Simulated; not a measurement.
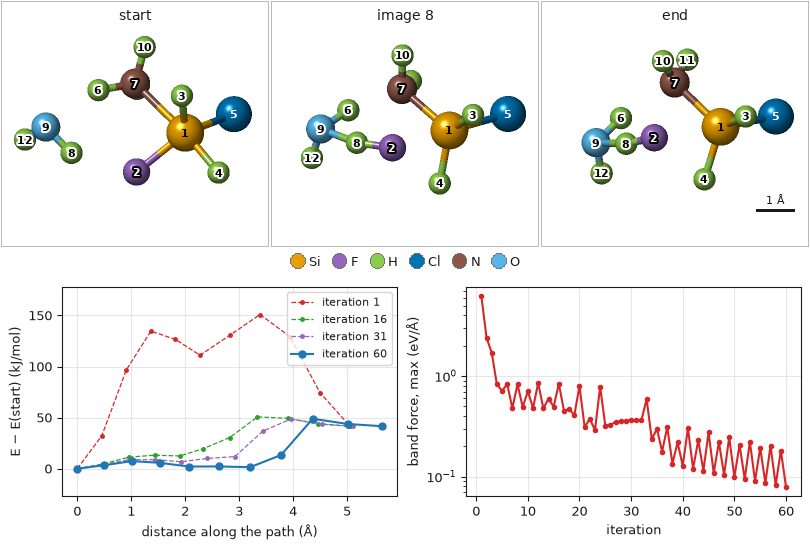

A nudged-elastic-band calculation for SiNH7OClF. Images are numbered from 0 (start) to 10 (end). The plot follows the band through its iterations. A ball-and-stick model, seen at a tilt.

The calculation used an electronic-structure code, RKS PBE-D4/def2-SVP. Run with 9 movable images; climbing image from the first iteration; force threshold 0.03 eV/Å; iteration limit 60; optimiser L-BFGS; starting path through a guess of the saddle point.

Did the band converge, and can the barrier be trusted?

Answer. The result isn't final. The band hadn't converged when the run stopped after 60 iterations. The largest component of the band force went from 6.2 to 0.079 eV/Å. The barrier read from it is provisional, though the highest image hardly moved in the last two iterations. The first iteration put the highest image at 150.9 kJ/mol. Forward barrier 48.9 kJ/mol, backward barrier 7.3 kJ/mol, with image 8 at the top; the reaction energy is +41.6 kJ/mol.

The PBE-D4/def2-SVP path search behind this (12 atoms in its input) lasted 13 min of wall time on 2 threads of Intel Xeon Platinum 8488C (Sapphire Rapids), with a peak memory of 0.17 GiB. The host was shared, so the time is rough. The program was a development build.
